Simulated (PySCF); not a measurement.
## C5H8N2O2Si: geometry relaxation

The run: geometry relaxation of C5H8N2O2Si, SMILES COC(=O)c1cncn1[SiH3]. Method and program: PBE0-D3(BJ)/def2-SVP geometry optimisation, gas phase (PySCF 2.14.0).

It belongs to a series of runs on one base structure; here: H on C replaced by COOCH3.

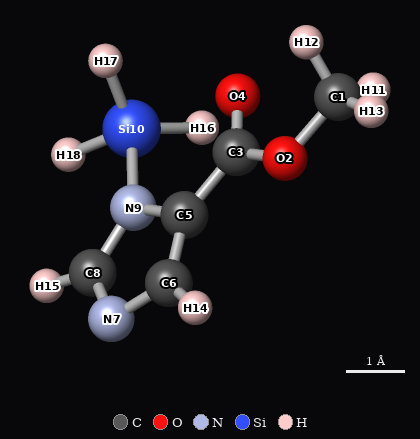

**Figure 1.** The starting structure (ball-and-stick view, seen at a tilt; atoms are numbered from 1 in the order of the input). Bond lengths as drawn: C–C 1.37 to 1.43 Å, C–H 1.03 to 1.11 Å, C–N 1.32 to 1.38 Å, C–O 1.22 to 1.43 Å, H–Si 1.45 to 1.48 Å and N–Si 1.77 Å.

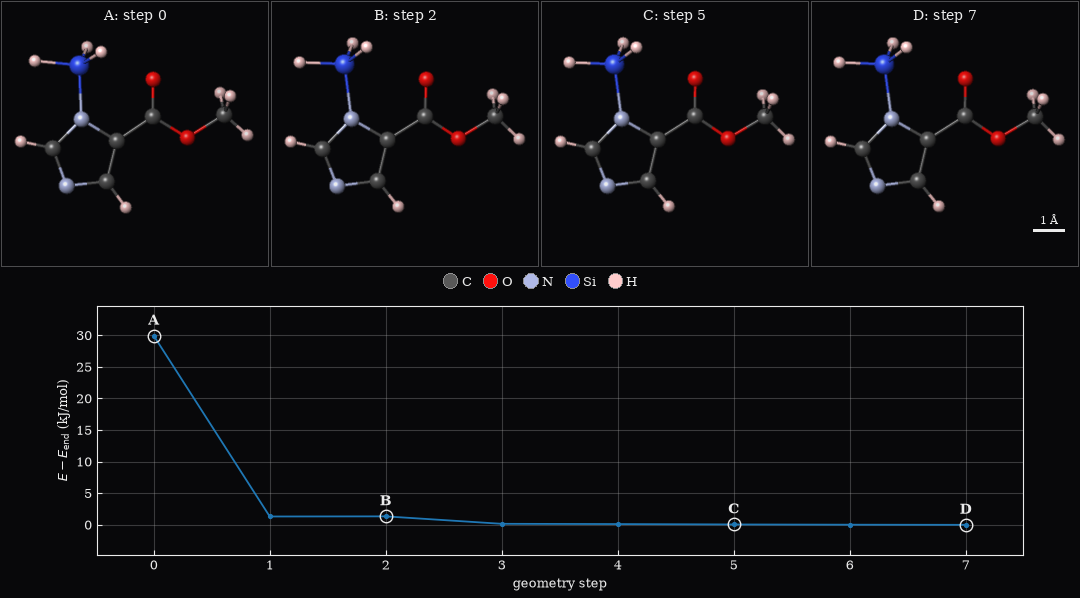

**Figure 2.** Frames of the relaxation (ball-and-stick view, seen at a tilt) above the curves, on which the letters mark them (steps are counted from 0).

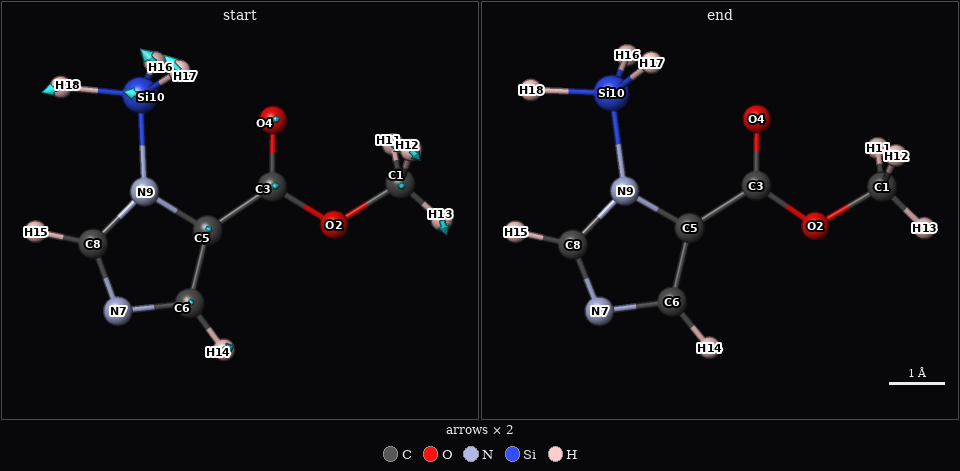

**Figure 3.** Before (left) and after (right) the relaxation, at one scale (ball-and-stick view, seen at a tilt). The teal arrows give the displacements, magnified 2 times. The energy falls by 29.9 kJ/mol in 7 geometry steps. The largest force component goes from 3.3 to 0.0085 eV/Å. The largest move after the best rigid fit is that of H17, 0.21 Å. Largest moves by element: H 0.21 Å, Si 0.16 Å, C 0.08 Å, O 0.07 Å, N 0.03 Å. Among the contacts that change: C1–H13 1.027 → 1.096 Å, N9–Si10 1.766 → 1.803 Å, Si10–H17 1.448 → 1.483 Å, C8–N9 1.334 → 1.361 Å. Among the angles that change: H16–Si10–H17 121.2° → 114.4°, C8–N9–Si10 132.3° → 127.5°, C5–N9–Si10 123.9° → 127.4°. (Atoms are counted from 1 in the order of the input.)

The input and output of the run follow.

## Input
```
{"job": {"xc": "PBE0", "basis": "def2-SVP", "d3": "d3bj", "grid": 1, "shake": 0.01, "kind": "geom"}, "charge": 0, "multiplicity": 1}
C      3.134700     0.703570     0.187810
O      2.086770    -0.257750     0.066450
C      0.824820     0.203000     0.041640
O      0.594210     1.396320     0.122700
C     -0.185910    -0.795130    -0.076810
C     -0.247420    -2.158820    -0.173130
N     -1.523750    -2.547330    -0.252530
C     -2.218220    -1.430490    -0.205190
N     -1.480590    -0.327490    -0.067740
Si    -1.908010     1.382660     0.031590
H      3.065370     1.417420    -0.651790
H      3.001050     1.296030     1.116400
H      4.026630     0.195500     0.177260
H      0.541670    -2.871040    -0.182640
H     -3.308090    -1.412590    -0.242410
H     -1.472460     2.078720    -1.180390
H     -1.576620     1.888670     1.347260
H     -3.381710     1.250730    -0.044220
```

The first line tells a small driver script what to run in PySCF; the rest is the geometry in Å.

Command:
```bash
OMP_NUM_THREADS=1 python <driver script> task.json out
```

## Log
```
step   0  E = -743.76874013  max force = 0.064027
step   1  E = -743.77963757  max force = 0.014639
step   2  E = -743.77962948  max force = 0.008830
step   3  E = -743.78007855  max force = 0.002937
step   4  E = -743.78009370  max force = 0.001828
step   5  E = -743.78011708  max force = 0.001610
step   6  E = -743.78013159  max force = 0.000665
step   7  E = -743.78013992  max force = 0.000166
optimisation converged
```

## Trajectory as extended XYZ (Å, eV, eV/Å), 8 frames, from step=0 to step=7
```
18
Properties=species:S:1:pos:R:3:forces:R:3 step=0 energy=-20238.97830
C     3.1347    0.7036    0.1878   -3.2924   1.8563   0.0269
O     2.0868   -0.2577    0.0664   -0.3181  -0.2555   0.0068
C     0.8248    0.2030    0.0416    2.3387   0.2340   0.1676
O     0.5942    1.3963    0.1227   -0.5013   0.0903  -0.0091
C    -0.1859   -0.7951   -0.0768    0.2354   0.5859   0.2555
C    -0.2474   -2.1588   -0.1731    0.0744   0.0100  -0.0278
N    -1.5237   -2.5473   -0.2525   -0.6689  -0.2670  -0.1441
C    -2.2182   -1.4305   -0.2052   -1.4964  -0.7430   0.1275
N    -1.4806   -0.3275   -0.0677    0.7080  -0.4774  -0.3087
Si   -1.9080    1.3827    0.0316   -0.5596   0.3523  -0.2953
H     3.0654    1.4174   -0.6518    0.1675  -0.0800   0.0749
H     3.0011    1.2960    1.1164    0.1491  -0.2381  -0.1955
H     4.0266    0.1955    0.1773    2.4601  -1.5302   0.0011
H     0.5417   -2.8710   -0.1826    0.9210  -0.5382  -0.0280
H    -3.3081   -1.4126   -0.2424   -0.0214   0.1526  -0.0036
H    -1.4725    2.0787   -1.1804    0.0635   0.3584  -0.2147
H    -1.5766    1.8887    1.3473    0.1190   0.4513   0.5630
H    -3.3817    1.2507   -0.0442   -0.3786   0.0382   0.0035
18
Properties=species:S:1:pos:R:3:forces:R:3 step=1 energy=-20239.27483
C     3.1641    0.6420    0.1776    0.7527  -0.3212  -0.0195
O     2.1145   -0.3001    0.0598    0.0731   0.1138   0.0268
C     0.8964    0.2157    0.0563   -0.5135  -0.2003  -0.0524
O     0.6462    1.4045    0.1419    0.1976   0.0252   0.0136
C    -0.1713   -0.7654   -0.0651    0.0637   0.1137   0.1046
C    -0.2341   -2.1393   -0.1740   -0.0310  -0.0956  -0.0144
N    -1.5294   -2.5384   -0.2566    0.0139  -0.0770  -0.0259
C    -2.2410   -1.4338   -0.1978    0.1186   0.0959   0.0933
N    -1.4793   -0.3121   -0.0687    0.0420   0.1059  -0.1257
Si   -2.0234    1.4127    0.0231   -0.0472  -0.1973   0.0084
H     3.1421    1.3624   -0.6497   -0.0251   0.0367  -0.0809
H     3.0911    1.2004    1.1197   -0.0324   0.0099   0.0813
H     4.1169    0.0639    0.1511   -0.5552   0.2837   0.0175
H     0.5954   -2.8462   -0.1897   -0.0029   0.0352  -0.0202
H    -3.3280   -1.3885   -0.2346   -0.0745   0.0129  -0.0077
H    -1.5873    2.1928   -1.1565    0.0261   0.0297  -0.0403
H    -1.6932    2.0197    1.3313    0.0163   0.0390   0.0450
H    -3.5048    1.2274   -0.0529   -0.0224  -0.0102  -0.0036
18
Properties=species:S:1:pos:R:3:forces:R:3 step=2 energy=-20239.27461
C     3.1856    0.6356    0.1821    0.1002  -0.0903  -0.0030
O     2.1222   -0.2951    0.0646    0.0393  -0.4172  -0.0350
C     0.8975    0.2122    0.0597    0.3026   0.3781   0.0296
O     0.7021    1.4106    0.1523   -0.4541   0.0086  -0.0256
C    -0.1781   -0.7559   -0.0628    0.1999   0.0736  -0.0178
C    -0.2357   -2.1307   -0.1825    0.0110  -0.0135   0.0215
N    -1.5288   -2.5368   -0.2575    0.0233   0.0900   0.0333
C    -2.2387   -1.4311   -0.1848   -0.1952   0.0208  -0.0612
N    -1.4857   -0.3032   -0.0711    0.1366  -0.0390   0.0346
Si   -2.0519    1.4101    0.0153   -0.1050  -0.0873   0.0294
H     3.1708    1.3557   -0.6492   -0.0186  -0.0004   0.0129
H     3.1162    1.1920    1.1284   -0.0149   0.0045  -0.0135
H     4.1141    0.0464    0.1565   -0.1358   0.0517   0.0025
H     0.5989   -2.8300   -0.2138    0.0142   0.0167   0.0022
H    -3.3282   -1.3879   -0.2145   -0.0018   0.0013  -0.0059
H    -1.6269    2.1911   -1.1715    0.0470  -0.0109   0.0147
H    -1.7266    2.0329    1.3209    0.0333   0.0032  -0.0155
H    -3.5319    1.2017   -0.0571    0.0179   0.0102  -0.0032
18
Properties=species:S:1:pos:R:3:forces:R:3 step=3 energy=-20239.28683
C     3.1883    0.6255    0.1813    0.0136  -0.0060   0.0027
O     2.1142   -0.2928    0.0647   -0.0115  -0.0899  -0.0105
C     0.8934    0.2273    0.0607    0.0643   0.1510   0.0018
O     0.6701    1.4213    0.1515   -0.0519  -0.0496  -0.0153
C    -0.1735   -0.7478   -0.0618    0.0539  -0.0105  -0.0277
C    -0.2274   -2.1227   -0.1812   -0.0197  -0.0255   0.0180
N    -1.5197   -2.5323   -0.2569    0.0218   0.0405   0.0279
C    -2.2353   -1.4300   -0.1850   -0.0874   0.0073  -0.0553
N    -1.4828   -0.3020   -0.0708    0.0611   0.0162   0.0363
Si   -2.0547    1.4080    0.0155   -0.0769  -0.0580   0.0283
H     3.1805    1.3458   -0.6503   -0.0127  -0.0048   0.0154
H     3.1255    1.1824    1.1280   -0.0086   0.0011  -0.0158
H     4.1064    0.0263    0.1548   -0.0306   0.0109   0.0013
H     0.6095   -2.8191   -0.2123    0.0103   0.0079   0.0019
H    -3.3253   -1.3895   -0.2153    0.0140  -0.0011  -0.0053
H    -1.6295    2.1894   -1.1712    0.0300  -0.0049   0.0154
H    -1.7309    2.0321    1.3212    0.0178   0.0066  -0.0160
H    -3.5340    1.1959   -0.0579    0.0125   0.0089  -0.0032
18
Properties=species:S:1:pos:R:3:forces:R:3 step=4 energy=-20239.28724
C     3.1811    0.6302    0.1771    0.0313   0.0011  -0.0027
O     2.1135   -0.2954    0.0662   -0.0010  -0.0281  -0.0023
C     0.8937    0.2256    0.0546    0.0167   0.0252  -0.0003
O     0.6665    1.4193    0.1311   -0.0124  -0.0211   0.0204
C    -0.1705   -0.7531   -0.0607   -0.0567  -0.0142   0.0754
C    -0.2308   -2.1286   -0.1690   -0.0241  -0.0228  -0.0321
N    -1.5246   -2.5313   -0.2549    0.0105  -0.0347  -0.0336
C    -2.2389   -1.4270   -0.1998    0.0814  -0.0072   0.0904
N    -1.4791   -0.3055   -0.0699   -0.0208   0.0905  -0.0940
Si   -2.0458    1.4042    0.0276   -0.0270  -0.0064  -0.0389
H     3.1692    1.3422   -0.6610    0.0006   0.0036   0.0027
H     3.1104    1.1967    1.1171   -0.0017   0.0034  -0.0014
H     4.1026    0.0375    0.1593   -0.0041   0.0003   0.0008
H     0.6038   -2.8282   -0.1909   -0.0009  -0.0001  -0.0007
H    -3.3278   -1.3816   -0.2424    0.0027  -0.0006   0.0018
H    -1.5980    2.1909   -1.1468   -0.0108   0.0119   0.0051
H    -1.7250    2.0165    1.3390    0.0143   0.0029   0.0026
H    -3.5253    1.2053   -0.0615    0.0020  -0.0036   0.0066
18
Properties=species:S:1:pos:R:3:forces:R:3 step=5 energy=-20239.28788
C     3.1856    0.6221    0.1774    0.0106   0.0027  -0.0015
O     2.1127   -0.2978    0.0657    0.0094   0.0055  -0.0010
C     0.8951    0.2291    0.0555   -0.0369   0.0136  -0.0004
O     0.6695    1.4228    0.1340    0.0219  -0.0068   0.0158
C    -0.1717   -0.7468   -0.0604    0.0207  -0.0106   0.0618
C    -0.2265   -2.1229   -0.1696   -0.0073   0.0222  -0.0208
N    -1.5184   -2.5301   -0.2546   -0.0070   0.0166  -0.0223
C    -2.2336   -1.4266   -0.1979   -0.0540  -0.0121   0.0640
N    -1.4809   -0.3000   -0.0702    0.0446  -0.0218  -0.0828
Si   -2.0568    1.4068    0.0253   -0.0266  -0.0219  -0.0237
H     3.1770    1.3354   -0.6596    0.0008   0.0026   0.0006
H     3.1181    1.1879    1.1180   -0.0007   0.0025   0.0002
H     4.1036    0.0246    0.1584    0.0039  -0.0030   0.0006
H     0.6108   -2.8193   -0.1920    0.0027   0.0043   0.0001
H    -3.3226   -1.3853   -0.2396   -0.0055  -0.0014   0.0009
H    -1.6148    2.1961   -1.1496    0.0014   0.0068   0.0050
H    -1.7371    2.0219    1.3359    0.0178   0.0019  -0.0016
H    -3.5352    1.1997   -0.0617    0.0041  -0.0010   0.0052
18
Properties=species:S:1:pos:R:3:forces:R:3 step=6 energy=-20239.28827
C     3.1881    0.6218    0.1806   -0.0213   0.0061   0.0025
O     2.1138   -0.2966    0.0646    0.0013  -0.0010  -0.0048
C     0.8955    0.2300    0.0588    0.0019   0.0125   0.0065
O     0.6710    1.4230    0.1467    0.0061  -0.0078  -0.0103
C    -0.1712   -0.7461   -0.0610   -0.0286  -0.0169  -0.0195
C    -0.2284   -2.1214   -0.1766    0.0135  -0.0148   0.0104
N    -1.5206   -2.5289   -0.2555   -0.0033  -0.0024   0.0116
C    -2.2368   -1.4265   -0.1897    0.0249   0.0019  -0.0256
N    -1.4808   -0.3006   -0.0730   -0.0033   0.0342   0.0115
Si   -2.0580    1.4055    0.0171   -0.0173  -0.0097   0.0286
H     3.1796    1.3402   -0.6520   -0.0004  -0.0011   0.0004
H     3.1219    1.1823    1.1246    0.0000   0.0002  -0.0010
H     4.1051    0.0233    0.1575    0.0117  -0.0084   0.0000
H     0.6088   -2.8177   -0.2036    0.0010  -0.0014   0.0006
H    -3.3262   -1.3848   -0.2250    0.0025   0.0013  -0.0017
H    -1.6233    2.1916   -1.1626    0.0102   0.0000  -0.0002
H    -1.7271    2.0255    1.3228   -0.0009   0.0065  -0.0069
H    -3.5366    1.1971   -0.0588    0.0022   0.0008  -0.0021
18
Properties=species:S:1:pos:R:3:forces:R:3 step=7 energy=-20239.28850
C     3.1874    0.6205    0.1796   -0.0068   0.0015   0.0011
O     2.1132   -0.2981    0.0655    0.0036  -0.0004  -0.0001
C     0.8954    0.2296    0.0586   -0.0034   0.0083  -0.0057
O     0.6720    1.4230    0.1428    0.0037  -0.0043   0.0021
C    -0.1719   -0.7461   -0.0603    0.0007  -0.0027   0.0046
C    -0.2280   -2.1217   -0.1737   -0.0046   0.0073   0.0021
N    -1.5203   -2.5284   -0.2555   -0.0065  -0.0038   0.0014
C    -2.2361   -1.4256   -0.1935    0.0011  -0.0062  -0.0010
N    -1.4809   -0.2995   -0.0735    0.0084   0.0041  -0.0085
Si   -2.0585    1.4063    0.0198   -0.0082  -0.0043   0.0058
H     3.1790    1.3368   -0.6548    0.0008  -0.0004   0.0000
H     3.1208    1.1833    1.1221    0.0005   0.0002  -0.0002
H     4.1045    0.0217    0.1583    0.0052  -0.0029   0.0004
H     0.6093   -2.8180   -0.1983   -0.0009   0.0003   0.0004
H    -3.3253   -1.3838   -0.2315    0.0003  -0.0001  -0.0015
H    -1.6193    2.1939   -1.1573    0.0024   0.0013   0.0011
H    -1.7295    2.0248    1.3266    0.0021   0.0028  -0.0021
H    -3.5369    1.1990   -0.0600    0.0016  -0.0007   0.0001
```

## Results in brief

| quantity | value |
| --- | --- |
| outcome | converged |
| total energy | −743.780140 hartree |
| dipole moment | 2.26 D |
| point group | Cs |
| hardware | 1 CPU thread, shared host |
| wall time | 2.2 min |
| peak memory | 0.9 GiB |

Hardware used: one thread of Arm Neoverse V2. The machine was shared with other jobs.
